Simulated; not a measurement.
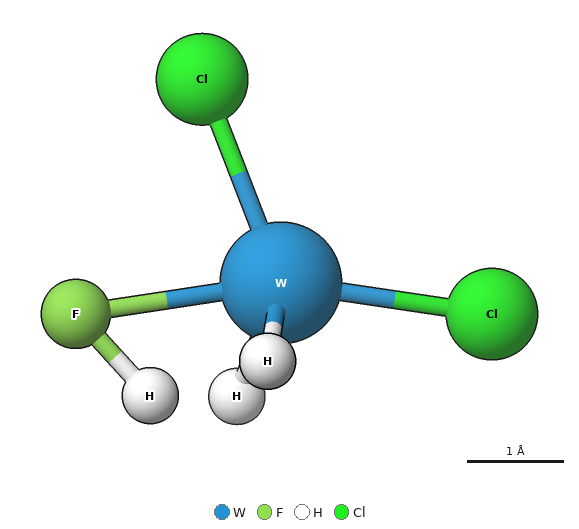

Fig. 1: The starting structure (ball-and-stick view, seen at a tilt). Sticks mark near contacts.

Run report: WH3Cl2F, molecular dynamics (part 1 of 5)

The run: molecular dynamics of WH3Cl2F. Method and program: RKS B3LYP-D4/def2-SVP.

It belongs to a series of runs on one base structure; here: dynamics from the highest image of the converged band.

## Input file
```yaml
crystal:
  periodic: [false, false, false]
  atoms:
    - { symbol: W, position_ang: [-0.245376, -0.010583, -0.331351] }
    - { symbol: F, position_ang: [0.293634, -0.015087, 1.78673] }
    - { symbol: H, position_ang: [1.071785, 0.033414, 0.938042] }
    - { symbol: H, position_ang: [0.719984, 1.350055, -0.086722] }
    - { symbol: Cl, position_ang: [-2.296956, -0.145804, 0.663655] }
    - { symbol: H, position_ang: [0.860907, -1.269844, -0.139849] }
    - { symbol: Cl, position_ang: [-0.134379, 0.057847, -2.561008] }
basis:
  gaussian: { orbitals: def2-SVP }
hamiltonian:
  xc: b3lyp
  dispersion: d4
md:
  timestep: 0.5
  n_steps: 200
  ensemble: nve
  temperature: 100.0
  initial_velocities: maxwell_boltzmann
  seed: 6770
```

Hardware: 2 threads of Arm Neoverse V1, 24 GiB of memory available, shared host.

Run as:
```bash
dft run input.yaml --threads 2 --pin off --max-ram 3072MiB --backend cpu --events-out ev --progress --plain --runs-dir out
```

## Log
```
Engine: dft, aarch64-unknown-linux-gnu
Functional definition: B3LYP
  parameter a0 = 0.2
  parameter ax = 0.72
  parameter ac = 0.81
  exchange = (1 - a0 - ax)*slater_x + ax*b88_x + a0*exact_x
  correlation = (1 - ac)*vwn_rpa_c + ac*lyp_c
1003 factors; integrals over basis functions are off by at most 2.8e-4 eV
mean field evaluation 1: about -29626.2635 eV, gradient 3.3e1 eV
mean field evaluation 2: about -29605.3622 eV, gradient 1.2e2 eV
mean field evaluation 4: about -29628.3151 eV, gradient 8.3e0 eV
mean field evaluation 8: about -29628.5288 eV, gradient 5.8e-1 eV
mean field evaluation 16: about -29628.5298 eV, gradient 3.7e-4 eV
mean field -29628.52979328 eV, -1088.8283869643 hartree, gradient 5.2e-5 eV, S^2 0.000000; 0 other end points of the search recorded, 0 dependent functions left out
the calculation of the forces begins
reference -29628.53008593 eV, -1088.8283977188 hartree; 30, 30 occupied and 67, 67 virtual orbitals, 1003 factors
md step     0: t =     0.00 fs  T =   100.0 K  F+E_penalty+E_count = -29628.83921650 eV  E_kin = 0.064630 eV  conserved = -29628.77458650 eV  (35 SCF iters)
these checks for a lower state are left out or cut short: starts, cluster_reference, orbital_swaps, neighbouring_geometries, increment
1003 factors; integrals over basis functions are off by at most 2.8e-4 eV
mean field -29628.52936793 eV, -1088.8283713330 hartree, gradient 2.0e-5 eV, S^2 0.000000; 0 other end points of the search recorded, 0 dependent functions left out
the calculation of the forces begins
reference -29628.52966061 eV, -1088.8283820888 hartree; 30, 30 occupied and 67, 67 virtual orbitals, 1003 factors
md step     1: t =     0.50 fs  T =    99.1 K  F+E_penalty+E_count = -29628.83863954 eV  E_kin = 0.064060 eV  conserved = -29628.77457982 eV  (43 SCF iters, 7 dispersion substeps)
[... from here on the SCF iterations and repeated set-up lines of each step are left out, up to the last step ...]
md step     2: t =     1.00 fs  T =    96.7 K  F+E_penalty+E_count = -29628.83703247 eV  E_kin = 0.062467 eV  conserved = -29628.77456556 eV  (42 SCF iters, 7 dispersion substeps)
md step     3: t =     1.50 fs  T =    92.9 K  F+E_penalty+E_count = -29628.83461589 eV  E_kin = 0.060070 eV  conserved = -29628.77454604 eV  (42 SCF iters, 7 dispersion substeps)
md step     4: t =     2.00 fs  T =    88.5 K  F+E_penalty+E_count = -29628.83169493 eV  E_kin = 0.057171 eV  conserved = -29628.77452419 eV  (42 SCF iters, 7 dispersion substeps)
md step     5: t =     2.50 fs  T =    83.7 K  F+E_penalty+E_count = -29628.82861386 eV  E_kin = 0.054111 eV  conserved = -29628.77450281 eV  (42 SCF iters, 7 dispersion substeps)
md step     6: t =     3.00 fs  T =    79.3 K  F+E_penalty+E_count = -29628.82571143 eV  E_kin = 0.051227 eV  conserved = -29628.77448441 eV  (42 SCF iters, 7 dispersion substeps)
md step     7: t =     3.50 fs  T =    75.5 K  F+E_penalty+E_count = -29628.82328098 eV  E_kin = 0.048810 eV  conserved = -29628.77447083 eV  (40 SCF iters, 7 dispersion substeps)
md step     8: t =     4.00 fs  T =    72.8 K  F+E_penalty+E_count = -29628.82153930 eV  E_kin = 0.047076 eV  conserved = -29628.77446340 eV  (41 SCF iters, 7 dispersion substeps)
md step     9: t =     4.50 fs  T =    71.4 K  F+E_penalty+E_count = -29628.82060513 eV  E_kin = 0.046142 eV  conserved = -29628.77446275 eV  (41 SCF iters, 7 dispersion substeps)
md step    10: t =     5.00 fs  T =    71.2 K  F+E_penalty+E_count = -29628.82048900 eV  E_kin = 0.046020 eV  conserved = -29628.77446883 eV  (42 SCF iters, 7 dispersion substeps)
md step    11: t =     5.50 fs  T =    72.1 K  F+E_penalty+E_count = -29628.82109431 eV  E_kin = 0.046613 eV  conserved = -29628.77448087 eV  (40 SCF iters, 7 dispersion substeps)
md step    12: t =     6.00 fs  T =    73.9 K  F+E_penalty+E_count = -29628.82222977 eV  E_kin = 0.047732 eV  conserved = -29628.77449741 eV  (40 SCF iters, 7 dispersion substeps)
md step    13: t =     6.50 fs  T =    76.0 K  F+E_penalty+E_count = -29628.82363287 eV  E_kin = 0.049116 eV  conserved = -29628.77451647 eV  (40 SCF iters, 7 dispersion substeps)
md step    14: t =     7.00 fs  T =    78.1 K  F+E_penalty+E_count = -29628.82500278 eV  E_kin = 0.050467 eV  conserved = -29628.77453549 eV  (40 SCF iters, 7 dispersion substeps)
md step    15: t =     7.50 fs  T =    79.7 K  F+E_penalty+E_count = -29628.82604188 eV  E_kin = 0.051490 eV  conserved = -29628.77455203 eV  (40 SCF iters, 7 dispersion substeps)
md step    16: t =     8.00 fs  T =    80.4 K  F+E_penalty+E_count = -29628.82649942 eV  E_kin = 0.051937 eV  conserved = -29628.77456226 eV  (39 SCF iters, 7 dispersion substeps)
md step    17: t =     8.50 fs  T =    79.9 K  F+E_penalty+E_count = -29628.82621968 eV  E_kin = 0.051655 eV  conserved = -29628.77456434 eV  (37 SCF iters, 7 dispersion substeps)
md step    18: t =     9.00 fs  T =    78.3 K  F+E_penalty+E_count = -29628.82517797 eV  E_kin = 0.050621 eV  conserved = -29628.77455664 eV  (39 SCF iters, 7 dispersion substeps)
md step    19: t =     9.50 fs  T =    75.8 K  F+E_penalty+E_count = -29628.82350559 eV  E_kin = 0.048967 eV  conserved = -29628.77453876 eV  (40 SCF iters, 7 dispersion substeps)
md step    20: t =    10.00 fs  T =    72.7 K  F+E_penalty+E_count = -29628.82149337 eV  E_kin = 0.046981 eV  conserved = -29628.77451206 eV  (39 SCF iters, 7 dispersion substeps)
md step    21: t =    10.50 fs  T =    69.8 K  F+E_penalty+E_count = -29628.81956997 eV  E_kin = 0.045091 eV  conserved = -29628.77447939 eV  (39 SCF iters, 7 dispersion substeps)
md step    22: t =    11.00 fs  T =    67.8 K  F+E_penalty+E_count = -29628.81825590 eV  E_kin = 0.043811 eV  conserved = -29628.77444481 eV  (39 SCF iters, 7 dispersion substeps)
md step    23: t =    11.50 fs  T =    67.6 K  F+E_penalty+E_count = -29628.81809952 eV  E_kin = 0.043687 eV  conserved = -29628.77441275 eV  (39 SCF iters, 7 dispersion substeps)
md step    24: t =    12.00 fs  T =    70.0 K  F+E_penalty+E_count = -29628.81960782 eV  E_kin = 0.045221 eV  conserved = -29628.77438701 eV  (39 SCF iters, 7 dispersion substeps)
md step    25: t =    12.50 fs  T =    75.5 K  F+E_penalty+E_count = -29628.82318807 eV  E_kin = 0.048818 eV  conserved = -29628.77436966 eV  (39 SCF iters, 7 dispersion substeps)
md step    26: t =    13.00 fs  T =    84.7 K  F+E_penalty+E_count = -29628.82911580 eV  E_kin = 0.054755 eV  conserved = -29628.77436048 eV  (39 SCF iters, 7 dispersion substeps)
md step    27: t =    13.50 fs  T =    97.8 K  F+E_penalty+E_count = -29628.83753922 eV  E_kin = 0.063182 eV  conserved = -29628.77435683 eV  (39 SCF iters, 7 dispersion substeps)
md step    28: t =    14.00 fs  T =   114.8 K  F+E_penalty+E_count = -29628.84852109 eV  E_kin = 0.074167 eV  conserved = -29628.77435423 eV  (39 SCF iters, 7 dispersion substeps)
md step    29: t =    14.50 fs  T =   135.8 K  F+E_penalty+E_count = -29628.86210996 eV  E_kin = 0.087763 eV  conserved = -29628.77434738 eV  (37 SCF iters, 7 dispersion substeps)
md step    30: t =    15.00 fs  T =   161.1 K  F+E_penalty+E_count = -29628.87842518 eV  E_kin = 0.104094 eV  conserved = -29628.77433141 eV  (38 SCF iters, 7 dispersion substeps)
md step    31: t =    15.50 fs  T =   191.0 K  F+E_penalty+E_count = -29628.89773674 eV  E_kin = 0.123434 eV  conserved = -29628.77430293 eV  (38 SCF iters, 9 dispersion substeps)
md step    32: t =    16.00 fs  T =   226.3 K  F+E_penalty+E_count = -29628.92052310 eV  E_kin = 0.146262 eV  conserved = -29628.77426094 eV  (37 SCF iters, 9 dispersion substeps)
md step    33: t =    16.50 fs  T =   268.1 K  F+E_penalty+E_count = -29628.94749326 eV  E_kin = 0.173286 eV  conserved = -29628.77420748 eV  (38 SCF iters, 9 dispersion substeps)
md step    34: t =    17.00 fs  T =   317.8 K  F+E_penalty+E_count = -29628.97956447 eV  E_kin = 0.205417 eV  conserved = -29628.77414759 eV  (38 SCF iters, 9 dispersion substeps)
md step    35: t =    17.50 fs  T =   377.1 K  F+E_penalty+E_count = -29629.01779290 eV  E_kin = 0.243703 eV  conserved = -29628.77408958 eV  (37 SCF iters, 9 dispersion substeps)
md step    36: t =    18.00 fs  T =   447.5 K  F+E_penalty+E_count = -29629.06325718 eV  E_kin = 0.289214 eV  conserved = -29628.77404356 eV  (37 SCF iters, 11 dispersion substeps)
md step    37: t =    18.50 fs  T =   530.5 K  F+E_penalty+E_count = -29629.11690594 eV  E_kin = 0.342885 eV  conserved = -29628.77402103 eV  (35 SCF iters, 11 dispersion substeps)
md step    38: t =    19.00 fs  T =   627.2 K  F+E_penalty+E_count = -29629.17938693 eV  E_kin = 0.405355 eV  conserved = -29628.77403209 eV  (38 SCF iters, 11 dispersion substeps)
md step    39: t =    19.50 fs  T =   737.8 K  F+E_penalty+E_count = -29629.25089273 eV  E_kin = 0.476810 eV  conserved = -29628.77408309 eV  (38 SCF iters, 13 dispersion substeps)
md step    40: t =    20.00 fs  T =   861.6 K  F+E_penalty+E_count = -29629.33105077 eV  E_kin = 0.556874 eV  conserved = -29628.77417705 eV  (38 SCF iters, 13 dispersion substeps)
md step    41: t =    20.50 fs  T =   997.3 K  F+E_penalty+E_count = -29629.41886513 eV  E_kin = 0.644554 eV  conserved = -29628.77431077 eV  (38 SCF iters, 13 dispersion substeps)
md step    42: t =    21.00 fs  T =  1142.3 K  F+E_penalty+E_count = -29629.51272971 eV  E_kin = 0.738251 eV  conserved = -29628.77447867 eV  (38 SCF iters, 15 dispersion substeps)
md step    43: t =    21.50 fs  T =  1293.2 K  F+E_penalty+E_count = -29629.61048418 eV  E_kin = 0.835809 eV  conserved = -29628.77467503 eV  (38 SCF iters, 15 dispersion substeps)
md step    44: t =    22.00 fs  T =  1446.1 K  F+E_penalty+E_count = -29629.70949131 eV  E_kin = 0.934599 eV  conserved = -29628.77489278 eV  (38 SCF iters, 17 dispersion substeps)
md step    45: t =    22.50 fs  T =  1596.2 K  F+E_penalty+E_count = -29629.80674010 eV  E_kin = 1.031615 eV  conserved = -29628.77512475 eV  (38 SCF iters, 17 dispersion substeps)
md step    46: t =    23.00 fs  T =  1738.5 K  F+E_penalty+E_count = -29629.89897085 eV  E_kin = 1.123611 eV  conserved = -29628.77535990 eV  (37 SCF iters, 17 dispersion substeps)
md step    47: t =    23.50 fs  T =  1868.0 K  F+E_penalty+E_count = -29629.98285769 eV  E_kin = 1.207275 eV  conserved = -29628.77558273 eV  (37 SCF iters, 17 dispersion substeps)
md step    48: t =    24.00 fs  T =  1979.7 K  F+E_penalty+E_count = -29630.05526210 eV  E_kin = 1.279490 eV  conserved = -29628.77577225 eV  (37 SCF iters, 19 dispersion substeps)
md step    49: t =    24.50 fs  T =  2069.7 K  F+E_penalty+E_count = -29630.11355537 eV  E_kin = 1.337649 eV  conserved = -29628.77590612 eV  (37 SCF iters, 19 dispersion substeps)
md step    50: t =    25.00 fs  T =  2135.2 K  F+E_penalty+E_count = -29630.15594305 eV  E_kin = 1.379973 eV  conserved = -29628.77597006 eV  (36 SCF iters, 19 dispersion substeps)
md step    51: t =    25.50 fs  T =  2175.0 K  F+E_penalty+E_count = -29630.18168183 eV  E_kin = 1.405723 eV  conserved = -29628.77595922 eV  (37 SCF iters, 19 dispersion substeps)
md step    52: t =    26.00 fs  T =  2189.8 K  F+E_penalty+E_count = -29630.19114578 eV  E_kin = 1.415266 eV  conserved = -29628.77588025 eV  (36 SCF iters, 19 dispersion substeps)
md step    53: t =    26.50 fs  T =  2181.6 K  F+E_penalty+E_count = -29630.18572162 eV  E_kin = 1.409972 eV  conserved = -29628.77575005 eV  (36 SCF iters, 19 dispersion substeps)
md step    54: t =    27.00 fs  T =  2153.7 K  F+E_penalty+E_count = -29630.16755709 eV  E_kin = 1.391966 eV  conserved = -29628.77559067 eV  (37 SCF iters, 19 dispersion substeps)
md step    55: t =    27.50 fs  T =  2110.2 K  F+E_penalty+E_count = -29630.13923326 eV  E_kin = 1.363810 eV  conserved = -29628.77542369 eV  (37 SCF iters, 19 dispersion substeps)
md step    56: t =    28.00 fs  T =  2055.0 K  F+E_penalty+E_count = -29630.10343994 eV  E_kin = 1.328174 eV  conserved = -29628.77526643 eV  (31 SCF iters, 19 dispersion substeps)
md step    57: t =    28.50 fs  T =  1992.2 K  F+E_penalty+E_count = -29630.06270839 eV  E_kin = 1.287577 eV  conserved = -29628.77513155 eV  (37 SCF iters, 19 dispersion substeps)
md step    58: t =    29.00 fs  T =  1925.1 K  F+E_penalty+E_count = -29630.01922323 eV  E_kin = 1.244199 eV  conserved = -29628.77502437 eV  (38 SCF iters, 19 dispersion substeps)
md step    59: t =    29.50 fs  T =  1856.4 K  F+E_penalty+E_count = -29629.97473406 eV  E_kin = 1.199789 eV  conserved = -29628.77494499 eV  (37 SCF iters, 19 dispersion substeps)
md step    60: t =    30.00 fs  T =  1788.1 K  F+E_penalty+E_count = -29629.93055501 eV  E_kin = 1.155666 eV  conserved = -29628.77488887 eV  (37 SCF iters, 19 dispersion substeps)
md step    61: t =    30.50 fs  T =  1721.8 K  F+E_penalty+E_count = -29629.88763329 eV  E_kin = 1.112784 eV  conserved = -29628.77484942 eV  (38 SCF iters, 19 dispersion substeps)
md step    62: t =    31.00 fs  T =  1658.4 K  F+E_penalty+E_count = -29629.84665545 eV  E_kin = 1.071837 eV  conserved = -29628.77481875 eV  (37 SCF iters, 19 dispersion substeps)
md step    63: t =    31.50 fs  T =  1598.9 K  F+E_penalty+E_count = -29629.80816474 eV  E_kin = 1.033373 eV  conserved = -29628.77479145 eV  (38 SCF iters, 19 dispersion substeps)
md step    64: t =    32.00 fs  T =  1544.0 K  F+E_penalty+E_count = -29629.77265558 eV  E_kin = 0.997891 eV  conserved = -29628.77476418 eV  (37 SCF iters, 19 dispersion substeps)
md step    65: t =    32.50 fs  T =  1494.5 K  F+E_penalty+E_count = -29629.74063324 eV  E_kin = 0.965897 eV  conserved = -29628.77473605 eV  (38 SCF iters, 21 dispersion substeps)
md step    66: t =    33.00 fs  T =  1451.2 K  F+E_penalty+E_count = -29629.71263087 eV  E_kin = 0.937922 eV  conserved = -29628.77470879 eV  (38 SCF iters, 21 dispersion substeps)
md step    67: t =    33.50 fs  T =  1415.0 K  F+E_penalty+E_count = -29629.68918301 eV  E_kin = 0.914498 eV  conserved = -29628.77468540 eV  (38 SCF iters, 21 dispersion substeps)
md step    68: t =    34.00 fs  T =  1386.5 K  F+E_penalty+E_count = -29629.67076645 eV  E_kin = 0.896094 eV  conserved = -29628.77467216 eV  (39 SCF iters, 21 dispersion substeps)
md step    69: t =    34.50 fs  T =  1366.3 K  F+E_penalty+E_count = -29629.65770913 eV  E_kin = 0.883034 eV  conserved = -29628.77467562 eV  (39 SCF iters, 21 dispersion substeps)
md step    70: t =    35.00 fs  T =  1354.4 K  F+E_penalty+E_count = -29629.65008426 eV  E_kin = 0.875381 eV  conserved = -29628.77470347 eV  (39 SCF iters, 21 dispersion substeps)
md step    71: t =    35.50 fs  T =  1350.5 K  F+E_penalty+E_count = -29629.64759269 eV  E_kin = 0.872829 eV  conserved = -29628.77476419 eV  (39 SCF iters, 21 dispersion substeps)
md step    72: t =    36.00 fs  T =  1353.2 K  F+E_penalty+E_count = -29629.64944636 eV  E_kin = 0.874579 eV  conserved = -29628.77486731 eV  (39 SCF iters, 21 dispersion substeps)
md step    73: t =    36.50 fs  T =  1360.4 K  F+E_penalty+E_count = -29629.65426639 eV  E_kin = 0.879251 eV  conserved = -29628.77501567 eV  (33 SCF iters, 21 dispersion substeps)
md step    74: t =    37.00 fs  T =  1369.1 K  F+E_penalty+E_count = -29629.66005730 eV  E_kin = 0.884852 eV  conserved = -29628.77520516 eV  (37 SCF iters, 21 dispersion substeps)
md step    75: t =    37.50 fs  T =  1375.4 K  F+E_penalty+E_count = -29629.66431422 eV  E_kin = 0.888898 eV  conserved = -29628.77541600 eV  (36 SCF iters, 21 dispersion substeps)
md step    76: t =    38.00 fs  T =  1375.1 K  F+E_penalty+E_count = -29629.66436355 eV  E_kin = 0.888757 eV  conserved = -29628.77560653 eV  (37 SCF iters, 21 dispersion substeps)
md step    77: t =    38.50 fs  T =  1365.2 K  F+E_penalty+E_count = -29629.65801148 eV  E_kin = 0.882298 eV  conserved = -29628.77571325 eV  (37 SCF iters, 21 dispersion substeps)
md step    78: t =    39.00 fs  T =  1344.3 K  F+E_penalty+E_count = -29629.64448215 eV  E_kin = 0.868818 eV  conserved = -29628.77566415 eV  (35 SCF iters, 21 dispersion substeps)
md step    79: t =    39.50 fs  T =  1315.2 K  F+E_penalty+E_count = -29629.62543143 eV  E_kin = 0.850023 eV  conserved = -29628.77540838 eV  (34 SCF iters, 21 dispersion substeps)
md step    80: t =    40.00 fs  T =  1285.2 K  F+E_penalty+E_count = -29629.60557859 eV  E_kin = 0.830618 eV  conserved = -29628.77496078 eV  (35 SCF iters, 21 dispersion substeps)
md step    81: t =    40.50 fs  T =  1265.5 K  F+E_penalty+E_count = -29629.59233707 eV  E_kin = 0.817903 eV  conserved = -29628.77443383 eV  (35 SCF iters, 21 dispersion substeps)
md step    82: t =    41.00 fs  T =  1268.8 K  F+E_penalty+E_count = -29629.59403285 eV  E_kin = 0.820012 eV  conserved = -29628.77402099 eV  (37 SCF iters, 21 dispersion substeps)
md step    83: t =    41.50 fs  T =  1304.5 K  F+E_penalty+E_count = -29629.61700412 eV  E_kin = 0.843085 eV  conserved = -29628.77391915 eV  (37 SCF iters, 21 dispersion substeps)
md step    84: t =    42.00 fs  T =  1374.8 K  F+E_penalty+E_count = -29629.66275809 eV  E_kin = 0.888540 eV  conserved = -29628.77421848 eV  (36 SCF iters, 21 dispersion substeps)
md step    85: t =    42.50 fs  T =  1472.8 K  F+E_penalty+E_count = -29629.72672531 eV  E_kin = 0.951883 eV  conserved = -29628.77484265 eV  (36 SCF iters, 21 dispersion substeps)
md step    86: t =    43.00 fs  T =  1584.2 K  F+E_penalty+E_count = -29629.79942369 eV  E_kin = 1.023836 eV  conserved = -29628.77558748 eV  (35 SCF iters, 21 dispersion substeps)
md step    87: t =    43.50 fs  T =  1691.5 K  F+E_penalty+E_count = -29629.86946307 eV  E_kin = 1.093234 eV  conserved = -29628.77622864 eV  (35 SCF iters, 21 dispersion substeps)
md step    88: t =    44.00 fs  T =  1779.7 K  F+E_penalty+E_count = -29629.92686062 eV  E_kin = 1.150243 eV  conserved = -29628.77661811 eV  (34 SCF iters, 21 dispersion substeps)
md step    89: t =    44.50 fs  T =  1839.0 K  F+E_penalty+E_count = -29629.96527357 eV  E_kin = 1.188555 eV  conserved = -29628.77671901 eV  (34 SCF iters, 21 dispersion substeps)
md step    90: t =    45.00 fs  T =  1866.1 K  F+E_penalty+E_count = -29629.98262390 eV  E_kin = 1.206043 eV  conserved = -29628.77658093 eV  (35 SCF iters, 21 dispersion substeps)
md step    91: t =    45.50 fs  T =  1863.1 K  F+E_penalty+E_count = -29629.98043709 eV  E_kin = 1.204144 eV  conserved = -29628.77629301 eV  (35 SCF iters, 21 dispersion substeps)
md step    92: t =    46.00 fs  T =  1836.0 K  F+E_penalty+E_count = -29629.96257561 eV  E_kin = 1.186634 eV  conserved = -29628.77594142 eV  (32 SCF iters, 21 dispersion substeps)
md step    93: t =    46.50 fs  T =  1792.3 K  F+E_penalty+E_count = -29629.93396629 eV  E_kin = 1.158375 eV  conserved = -29628.77559168 eV  (36 SCF iters, 21 dispersion substeps)
md step    94: t =    47.00 fs  T =  1739.7 K  F+E_penalty+E_count = -29629.89962442 eV  E_kin = 1.124341 eV  conserved = -29628.77528318 eV  (35 SCF iters, 21 dispersion substeps)
md step    95: t =    47.50 fs  T =  1685.0 K  F+E_penalty+E_count = -29629.86405208 eV  E_kin = 1.089019 eV  conserved = -29628.77503267 eV  (37 SCF iters, 21 dispersion substeps)
md step    96: t =    48.00 fs  T =  1634.1 K  F+E_penalty+E_count = -29629.83094997 eV  E_kin = 1.056107 eV  conserved = -29628.77484339 eV  (37 SCF iters, 21 dispersion substeps)
md step    97: t =    48.50 fs  T =  1591.2 K  F+E_penalty+E_count = -29629.80312786 eV  E_kin = 1.028418 eV  conserved = -29628.77470961 eV  (37 SCF iters, 21 dispersion substeps)
md step    98: t =    49.00 fs  T =  1559.5 K  F+E_penalty+E_count = -29629.78253196 eV  E_kin = 1.007910 eV  conserved = -29628.77462245 eV  (36 SCF iters, 21 dispersion substeps)
md step    99: t =    49.50 fs  T =  1540.7 K  F+E_penalty+E_count = -29629.77034923 eV  E_kin = 0.995779 eV  conserved = -29628.77457042 eV  (37 SCF iters, 21 dispersion substeps)
md step   100: t =    50.00 fs  T =  1535.9 K  F+E_penalty+E_count = -29629.76718219 eV  E_kin = 0.992637 eV  conserved = -29628.77454512 eV  (37 SCF iters, 21 dispersion substeps)
md step   101: t =    50.50 fs  T =  1545.3 K  F+E_penalty+E_count = -29629.77323646 eV  E_kin = 0.998698 eV  conserved = -29628.77453813 eV  (35 SCF iters, 21 dispersion substeps)
md step   102: t =    51.00 fs  T =  1568.8 K  F+E_penalty+E_count = -29629.78847616 eV  E_kin = 1.013932 eV  conserved = -29628.77454461 eV  (35 SCF iters, 21 dispersion substeps)
md step   103: t =    51.50 fs  T =  1606.3 K  F+E_penalty+E_count = -29629.81271110 eV  E_kin = 1.038149 eV  conserved = -29628.77456217 eV  (36 SCF iters, 21 dispersion substeps)
```

The B3LYP-D4/def2-SVP dynamics run behind this (7 atoms in its input) needed 11 min (wall time) on 2 threads of Arm Neoverse V1. The machine was shared, so the time is rough. The program was a development build.
